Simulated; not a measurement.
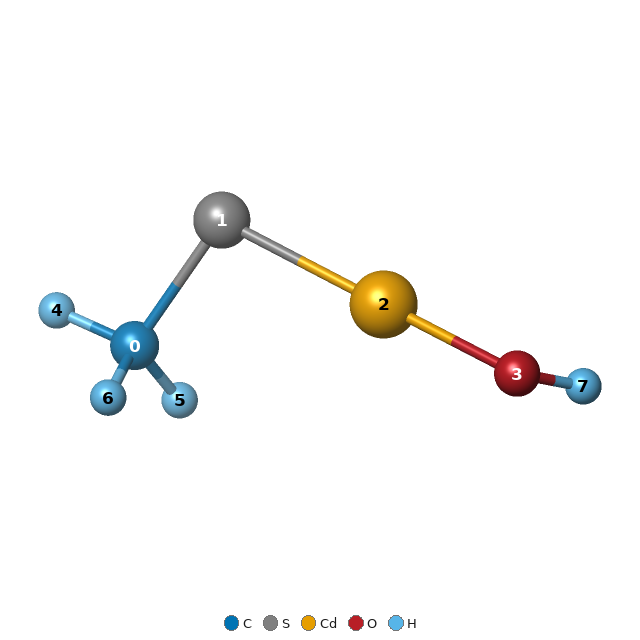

The picture shows the input geometry. Atoms are numbered from 0, in the order of the input.

Input:

```yaml
crystal:
  periodic: [false, false, false]
  atoms:
    - {symbol: C, position_ang: [-0.022624, 1.711404, -0.386872]}
    - {symbol: S, position_ang: [1.255401, 0.751643, 0.487230]}
    - {symbol: Cd, position_ang: [0.321849, -1.365826, 0.613543]}
    - {symbol: O, position_ang: [-0.496425, -3.144439, 0.839052]}
    - {symbol: H, position_ang: [0.368504, 2.725795, -0.471658]}
    - {symbol: H, position_ang: [-0.205022, 1.329299, -1.390295]}
    - {symbol: H, position_ang: [-0.957013, 1.749475, 0.171174]}
    - {symbol: H, position_ang: [-0.264670, -3.757362, 0.137815]}
basis:
  gaussian: {orbitals: def2-SVP}
hamiltonian: {xc: {name: BLYP}, dispersion: d3bj}
md: {timestep: 2 fs, n_steps: 30, ensemble: nve, temperature: 1500, initial_velocities: maxwell_boltzmann, seed: 988}
```

Command:

```sh
dft run in.yaml --threads 4 --pin off --events-out ev --progress --plain --max-ram 10444MiB
```

Result (its end):

```
mean field -18540.43749371 eV, -681.3485107340 hartree, gradient 1.8e-5 eV, S^2 0.000000; 1 other end points of the search recorded, 0 dependent functions left out
the calculation of the forces begins
reference -18540.43783107 eV, -681.3485231317 hartree; 27, 27 occupied and 70, 70 virtual orbitals, 1046 factors
md step    30: t =    60.00 fs  T =   661.7 K  F+E_penalty+E_count = -18540.79381574 eV  E_kin = 0.513204 eV  conserved = -18540.28061211 eV  (30 SCF iters, 5 dispersion substeps)
Total energy: -18540.79415310 eV, -681.3616177246 hartree
Atom 0 at    -0.302193     1.661962    -0.470690 Å, force     0.379590     2.876164    -0.304128 eV/Å
Atom 1 at     1.304633     0.907806     0.245009 Å, force    -1.230943    -0.587712    -0.069976 eV/Å
Atom 2 at     0.400652    -1.445261     0.785438 Å, force     0.586276     1.687313    -0.606258 eV/Å
Atom 3 at    -0.854254    -2.866207     0.202742 Å, force    -0.642542    -0.147761     0.159803 eV/Å
Atom 4 at    -0.132345     2.895591    -0.558413 Å, force    -0.176109    -2.819689     0.452923 eV/Å
Atom 5 at    -0.619854     1.402011    -1.505459 Å, force     0.586163    -0.478475     0.059719 eV/Å
Atom 6 at    -1.211097     1.529925     0.145154 Å, force     0.218197    -0.061031     0.378270 eV/Å
Atom 7 at    -0.438243    -3.715387    -0.002041 Å, force     0.279369    -0.468809    -0.070354 eV/Å
Dipole moment:     0.058865    -0.256930     0.105014 e Å
```

The calculation finished and met its thresholds.

The run behind this (8 atoms in its input) needed 27 s (wall time) on 4 threads of Arm Neoverse V2. The host was shared, so the time is rough. The program was a development build.
